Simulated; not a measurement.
**Single-point calculation, with input and output: SnSe**

SnSe (P1, 8 atoms in the cell), computed with DFT, PBE, plane waves, PAW, no spin polarisation.

The structure was made by a generator, so it may or may not be a known phase. Figures and captions count atoms from 1; the log counts them from 0 in places.

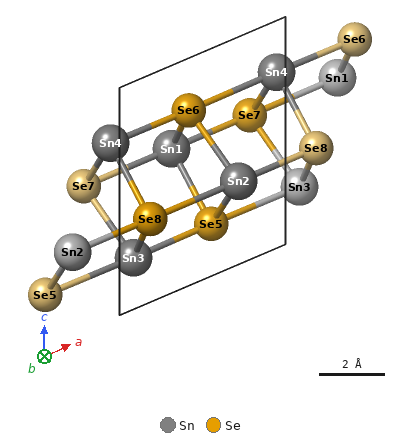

The input geometry (ball-and-stick view of the cell of the calculation, along the b axis; neighbours outside the cell are drawn fainter; atoms are numbered from 1 in the order of the input).

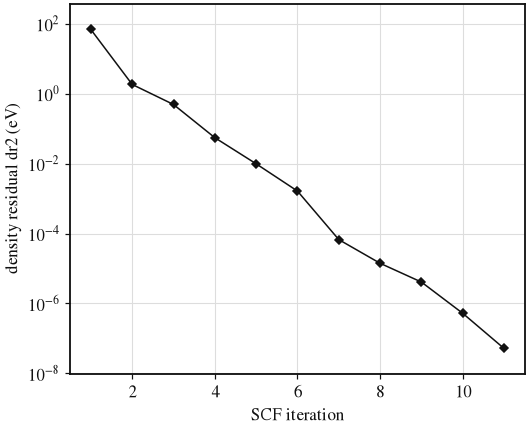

Convergence of the self-consistent field: density residual dr2 against the SCF iteration. The residual falls at every step.

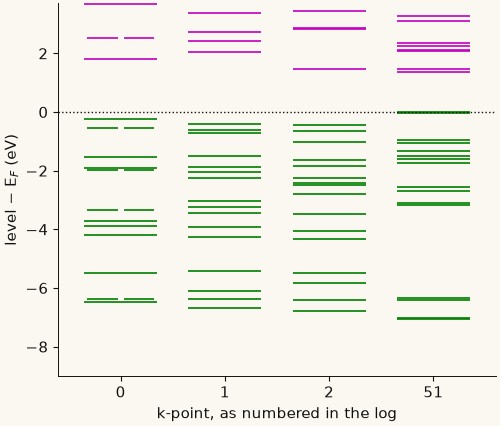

Kohn–Sham levels near the Fermi level (dotted) at the few k-points that the log prints; levels within 0.02 eV of each other stand side by side. Among these points the highest filled and lowest empty levels are 1.37 eV apart; the gap on the full mesh, 0.99 eV, has an edge at a point that isn't printed.

These pictures come from the run below.

### The input
```yaml
crystal:
  lattice:
    - [6.1574798086, -0.0021153172, -0.0005437833]
    - [3.0456036581, 6.4558825696, 0.0234164402]
    - [3.0514777029, -0.0255633235, 6.4573937656]
  atoms:
    - { symbol: Sn, position: [0.3130452937, 0.7733713936, 0.6345652965] }
    - { symbol: Sn, position: [0.7174633055, 0.2265291282, 0.3654352722] }
    - { symbol: Sn, position: [0.0844127112, 0.6345923122, 0.2266227548] }
    - { symbol: Sn, position: [0.9460175131, 0.3654347081, 0.7733109001] }
    - { symbol: Se, position: [0.5524101714, 0.6343733351, 0.2298166861] }
    - { symbol: Se, position: [0.4170986254, 0.3656458996, 0.7702730818] }
    - { symbol: Se, position: [0.7845822368, 0.7702984986, 0.6344305466] }
    - { symbol: Se, position: [0.1849701428, 0.2297547248, 0.365545462] }
basis:
  ecutwfc: 420
kpoints:
  mp_grid: { grid: [6, 4, 4] }
hamiltonian:
  xc: pbe
scf:
  occupations: { method: fixed }
  initial_density: { chi_scale: 0.3 }
  lower_state_search: standard
  mixing: { algorithm: broyden, beta: 0.5 }
output:
  forces: true
  eigenvalues: true
  stress: true
```

Launched with:
```bash
dft run input.yaml --threads 4 --pin off --max-ram 8192MiB --backend cpu --events-out ev --progress --plain --runs-dir out
```

### Output
```
Engine: dft, x86_64-unknown-linux-gnu
Pseudopotentials: kind: paw
Pseudopotential: Sn, paw, valence charge 14, recommended cutoff 420 eV (normal), Sn.paw
Pseudopotential: Se, paw, valence charge 16, recommended cutoff 420 eV (normal), Se.paw
Functional definition: PBE
  parameter kappa = 0.804
  parameter beta = 0.06672455060314922
  exchange = pbe_x(kappa = kappa, mu = beta*pi^2/3)
  correlation = pbe_c(beta = beta)
Crystal: 8 atoms, lattice volume = 256.750 Å³
Basis set: ecut = 420 eV, 5017 PW (Γ), exchange–correlation on 90×96×96 points (8 copies of the dense FFT grid, shifted against one another)
Bands: 72, of which v1, the nominal top of the filled ones, is band 60 counted from 1 (59 counted from 0)
Symmetry: 1 space group operations
Space group: P1 (ITA 1), of the structure as read, at distance tolerance 6.4e-5 Å
k-points: 52 of 96 (time reversal used)
Non-local potential: Sn, projectors of the file, l = 0: 2, l = 1: 2, l = 2: 2, l = 3: 2
Non-local potential: Se, projectors of the file, l = 0: 2, l = 1: 2, l = 2: 3, l = 3: 1
PAW form: soft (Blöchl's): semilocal exchange-correlation on the pseudo side does not see the compensation charge
PAW one-centre angular grid: Sn, 590 points (default); XC on 64 Gauss nodes
PAW one-centre angular grid: Se, 590 points (default); XC on 64 Gauss nodes
Initial density: superposition of atomic densities (chi_scale 0.3, normalization cell, long waves kept (reshape's long-wave potential 0.06 eV rms))
Initial wavefunctions: pseudopotential atomic-orbital guess
Functional: x = pbe(κ = 0.804, μ = 0.2195149727645171), c = pbe(β = 0.06672455060314922)
SCF iter   1: F=—  HF=-45993.940764 eV  |F-HF|=—  |Δ(HF+E_count)|=         —  Δρ=9.85e-2  dr2=6.86e1  ethr=3.10e-3  ⟨swp⟩=4.9  Hψ=12823  notcnv=0  defer=454
preconditioner: auto → Resta (q_TF=auto, 2.403 Å⁻¹)  ε∞=4.5  [insulator: Δε(μ)=0.069 eV  Ē_g=7.859 eV  n_scr=62 (ndim 8)  ℏωp=14.7 eV  f_vac=0.093  ε∞_Penn≈4.5]
SCF iter   2: F=—  HF=-45977.657059 eV  |F-HF|=—  |Δ(HF+E_count)|=    1.63e1  Δρ=2.79e-2  dr2=1.84e0  ethr=3.10e-3  ⟨swp⟩=4.0  Hψ=8411  notcnv=0  defer=482  κ⁻¹=1.0e0(r=1)
SCF iter   3: F=—  HF=-45976.549973 eV  |F-HF|=—  |Δ(HF+E_count)|=    1.11e0  Δρ=1.60e-2  dr2=4.91e-1  ethr=1.53e-3  ⟨swp⟩=2.0  Hψ=7432  notcnv=0  defer=318  κ⁻¹=3.8e-3(r=2)
automatic band count: iteration 3 solves 69 bands in place of 72: the levels show a gap, and the empty bands left out lie too high to hold charge; the band table lists the bands solved (type scf.n_extra_bands for more)
SCF iter   4: F=—  HF=-45976.301799 eV  |F-HF|=—  |Δ(HF+E_count)|=   2.48e-1  Δρ=3.10e-3  dr2=5.52e-2  ethr=4.09e-4  ⟨swp⟩=4.0  Hψ=6892  notcnv=0  defer=363  κ⁻¹=2.1e-4(r=3)
SCF iter   5: F=—  HF=-45976.290749 eV  |F-HF|=—  |Δ(HF+E_count)|=   1.11e-2  Δρ=1.46e-3  dr2=9.88e-3  ethr=4.60e-5  ⟨swp⟩=2.0  Hψ=4160  notcnv=0  defer=363  κ⁻¹=2.9e-5(r=4)
SCF iter   6: F=—  HF=-45976.291557 eV  |F-HF|=—  |Δ(HF+E_count)|=   8.08e-4  Δρ=5.93e-4  dr2=1.64e-3  ethr=8.23e-6  ⟨swp⟩=3.0  Hψ=4681  notcnv=0  defer=363  κ⁻¹=2.5e-6(r=5)
SCF iter   7: F=—  HF=-45976.292144 eV  |F-HF|=—  |Δ(HF+E_count)|=   5.87e-4  Δρ=1.56e-4  dr2=6.71e-5  ethr=1.37e-6  ⟨swp⟩=3.0  Hψ=6648  notcnv=0  defer=363  κ⁻¹=1.4e-7(r=6)
SCF iter   8: F=—  HF=-45976.292276 eV  |F-HF|=—  |Δ(HF+E_count)|=   1.32e-4  Δρ=8.65e-5  dr2=1.41e-5  ethr=5.59e-8  ⟨swp⟩=2.0  Hψ=6742  notcnv=0  defer=209  κ⁻¹=4.3e-8(r=7)
SCF iter   9: F=—  HF=-45976.292273 eV  |F-HF|=—  |Δ(HF+E_count)|=   3.60e-6  Δρ=3.94e-5  dr2=4.09e-6  ethr=1.18e-8  ⟨swp⟩=2.0  Hψ=6551  notcnv=0  defer=250  κ⁻¹=2.7e-8(r=8)
SCF iter  10: F=—  HF=-45976.292275 eV  |F-HF|=—  |Δ(HF+E_count)|=   1.98e-6  Δρ=1.38e-5  dr2=5.22e-7  ethr=3.41e-9  ⟨swp⟩=2.0  Hψ=6551  notcnv=0  defer=281  κ⁻¹=9.4e-8(r=8)
SCF iter  11: F=-45976.292276 eV  HF=-45976.292276 eV  |F-HF|=1.60e-8  |Δ(HF+E_count)|=   1.04e-6  Δρ=3.47e-6  dr2=5.16e-8  ethr=8.33e-11  ⟨swp⟩=13.1  Hψ=19437  notcnv=0
SCF 1 converged in 11 iterations: F = -45976.292276 eV  dr2 = 5.16e-8
  greatest PAW one-centre occupation: 1.000 electrons in one spin orbital (limit 2), on the Se atom at site 4 (counted from 0), in its partial waves of l = 2
SCF converged after 11 iterations
Stability not checked: this state was not tested for a lower state beside it, because the mixer in use, unlike msr1, does not test its closes by its own steps (another_mixer; see scf.mixing.algorithm and scf.lower_state_search)
Free energy (F): -45976.292276 eV
Harris-Foulkes:  -45976.292276 eV  (|F-HF|=1.60e-8)
Internal energy: -45976.292276 eV  (E = F + TS)
E sigma→0 (E₀):  -45976.292276 eV
Fermi energy:    6.458652 eV
--- Per-component energies (eV) ---
  E_band       = -2146.161121
  E_kinetic    = 1212.167950
  E_local      = -15938.491930  (includes V_loc(G=0)·N_el)
  E_nonlocal   = -2513.886895
  E_hartree    = 8198.799507
  E_xc         = -1947.500353
  E_vxc        = -775.751447  (∫ρ·V_xc dr)
  E_paw        = -24179.639279  (= ΣΔE_a)
  E_vpaw       = -527.787092  (= ΣTr[D̂ρ^β])
  E_aug_tail   = -0.002408  (compensation charges beyond the density's cutoff)
  E_ewald      = -10807.738867
  E_smearing   = -0.000000  (= −TS)
  E_closure    = -0.000000  (closes the sum)
  Σ components = -45976.292276   (vs F -45976.292276, Δ=0.00e0)
--- Forces (eV/Å), atoms counted from 1 ---
  atom   1  Sn     0.00001104    -0.00018558    -0.00010956
  atom   2  Sn    -0.00009547     0.00005384     0.00004467
  atom   3  Sn     0.00029192     0.00001269    -0.00000618
  atom   4  Sn     0.00027645    -0.00005237    -0.00000452
  atom   5  Se    -0.00012251    -0.00009984    -0.00008547
  atom   6  Se    -0.00006470     0.00023263     0.00013583
  atom   7  Se    -0.00013509    -0.00011145    -0.00033079
  atom   8  Se    -0.00008579     0.00014952     0.00035613
  max |Σ_I F_I| component: 7.59e-5 eV/Å
--- Stress (GPa, compression-positive) ---
       -0.003594      -0.000553      -0.000346
       -0.000553       0.001053       0.000546
       -0.000346       0.000548       0.000092
  P = ⅓ Tr σ = -0.0008 GPa (-0.008 kbar)
--- Band table (eV; the first three rows and the last of 52) ---
  k-point 0: bands = ["-40.5683", "-40.5675", "-40.5666", "-40.5665", "-40.5660", "-40.5656", "-40.5647", "-40.5641", "-40.5465", "-40.5457", "-40.5446", "-40.5440", "-40.5422", "-40.5412", "-40.5404", "-40.5396", "-40.5365", "-40.5354", "-40.5345", "-40.5338", "-14.6561", "-14.6537", "-14.6536", "-14.6455", "-14.6439", "-14.6412", "-14.6410", "-14.6302", "-14.6192", "-14.6191", "-14.6142", "-14.6079", "-14.6070", "-14.5981", "-14.5979", "-14.5965", "-14.5965", "-14.5857", "-14.5763", "-14.5761", "-6.7421", "-5.6095", "-5.6091", "-5.5478", "-0.0076", "0.0904", "0.0906", "0.9741", "2.2778", "2.5819", "2.7563", "3.1245", "3.1248", "4.4804", "4.4817", "4.5588", "4.9401", "5.9097", "5.9108", "6.2289", "8.2823", "8.9861", "8.9866", "10.1396", "10.1888", "10.7312", "10.7322", "10.8002", "11.3788"]
  k-point 1: bands = ["-40.5683", "-40.5675", "-40.5666", "-40.5665", "-40.5660", "-40.5656", "-40.5647", "-40.5641", "-40.5465", "-40.5457", "-40.5446", "-40.5440", "-40.5422", "-40.5412", "-40.5404", "-40.5396", "-40.5365", "-40.5354", "-40.5345", "-40.5338", "-14.6594", "-14.6559", "-14.6520", "-14.6456", "-14.6443", "-14.6417", "-14.6392", "-14.6302", "-14.6207", "-14.6173", "-14.6137", "-14.6063", "-14.6053", "-14.5987", "-14.5980", "-14.5968", "-14.5952", "-14.5889", "-14.5783", "-14.5722", "-6.6709", "-5.7288", "-5.6137", "-5.5358", "-0.2264", "0.0832", "0.3437", "1.0291", "2.1945", "2.5216", "3.0224", "3.2085", "3.4147", "4.2004", "4.4235", "4.5838", "4.9669", "5.7331", "5.8596", "6.0588", "8.5159", "8.8732", "9.2010", "9.8440", "10.2880", "10.4210", "10.7066", "11.1120", "11.2649"]
  k-point 2: bands = ["-40.5683", "-40.5675", "-40.5666", "-40.5665", "-40.5660", "-40.5656", "-40.5647", "-40.5641", "-40.5465", "-40.5457", "-40.5446", "-40.5440", "-40.5422", "-40.5412", "-40.5404", "-40.5396", "-40.5365", "-40.5354", "-40.5345", "-40.5338", "-14.6616", "-14.6577", "-14.6512", "-14.6465", "-14.6439", "-14.6423", "-14.6378", "-14.6304", "-14.6216", "-14.6148", "-14.6137", "-14.6063", "-14.6033", "-14.6004", "-14.5984", "-14.5957", "-14.5928", "-14.5902", "-14.5815", "-14.5695", "-6.5803", "-5.8581", "-5.6187", "-5.5320", "-0.3355", "0.0428", "0.6406", "0.9793", "2.1434", "2.3849", "2.9981", "3.6478", "3.9651", "4.0292", "4.2244", "4.6180", "4.8242", "5.4518", "5.8053", "6.0115", "7.9303", "9.2949", "9.3288", "9.9146", "10.3786", "10.6699", "10.8785", "11.0364", "11.0939"]
  k-point 51: bands = ["-40.5683", "-40.5675", "-40.5666", "-40.5665", "-40.5660", "-40.5656", "-40.5647", "-40.5641", "-40.5465", "-40.5457", "-40.5446", "-40.5440", "-40.5422", "-40.5412", "-40.5404", "-40.5396", "-40.5365", "-40.5354", "-40.5345", "-40.5338", "-14.6534", "-14.6515", "-14.6503", "-14.6472", "-14.6409", "-14.6399", "-14.6391", "-14.6384", "-14.6220", "-14.6213", "-14.6062", "-14.6058", "-14.6051", "-14.6037", "-14.5975", "-14.5969", "-14.5930", "-14.5924", "-14.5761", "-14.5733", "-6.1702", "-6.1360", "-5.6672", "-5.6298", "-0.6071", "-0.5649", "0.0347", "0.1167", "3.2722", "3.3444", "3.7495", "3.9181", "4.7317", "4.8508", "4.9486", "5.1295", "5.3938", "5.5030", "6.4126", "6.4575", "7.8301", "7.9161", "8.5385", "8.5878", "8.7207", "8.8075", "9.5742", "9.7415", "10.2091"]
```

### Key numbers

| quantity | value |
| --- | --- |
| outcome | converged |
| space group (tolerance 0.01 Å) | P1 (1) |
| electrons treated | 120 |
| free energy | −45976.2923 eV |
| Fermi energy | 6.459 eV |
| gap on the k-point mesh | 0.99 eV |
| pressure | 0.00 GPa |
| largest force (length of the vector) | under 0.001 eV/Å |
| hardware | 4 threads of Intel Xeon @ 2.50GHz (Skylake/Cascade Lake), 12 GiB of memory available, shared host |
| wall time | 36 s (CPU time 2.3 min) |
| peak memory | 1.1 GiB |

Settings chosen away from the usual ones: scf.initial_density.chi_scale set to 0.3; scf.lower_state_search set to standard; scf.mixing.algorithm set to broyden; scf.mixing.beta set to 0.5.
